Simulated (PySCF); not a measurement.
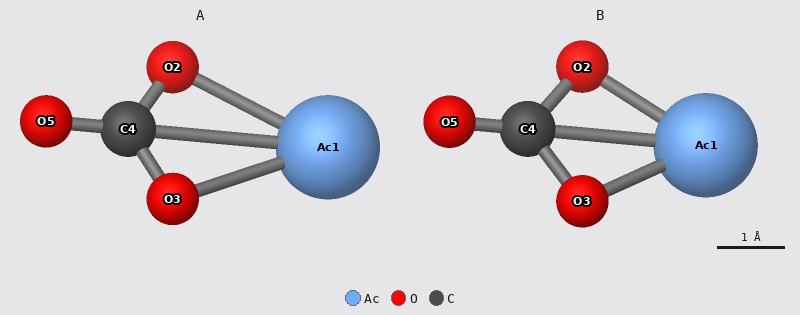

Two geometries of AcCO3 (charge +1), drawn at one scale. One is the start of a relaxation, the other its converged end. Style: ball-and-stick. Shown at a tilt.

The calculation used RKS BP86, Ac Stuttgart RSC 1997 with ECP60, O def2-SVP, C def2-SVP; non-relativistic Hamiltonian with scalar-relativistic core potentials; density fitting (PySCF 2.14.0). (symmetry kept (C2v))

Q: Which one is relaxed?

A: Structure B is the relaxed one. After 8 geometry steps the energy has fallen by 203.4 kJ/mol. Largest force component: 5.3 eV/Å at the start, 0.0042 eV/Å at the end. The atom that moves furthest after the best rigid fit is Ac1 (0.34 Å). Largest moves by element: Ac 0.34 Å, O 0.15 Å, C 0.01 Å. Near-neighbour distances that change, for instance: Ac1–O2 2.610 → 2.191 Å, Ac1–C4 3.047 → 2.717 Å, O2–C4 1.293 → 1.401 Å, C4–O5 1.250 → 1.190 Å. Among the angles between lasting bonds that change: O2–Ac1–O3 49.9° → 61.7°, O2–C4–O3 116.6° → 106.7°, O2–Ac1–C4 24.9° → 30.9°.

Time and hardware: the PySCF run behind this (5 atoms in its input) took 59 s (wall time) on 4 threads of Intel Xeon Platinum 8375C (Ice Lake). The host was shared with other jobs.
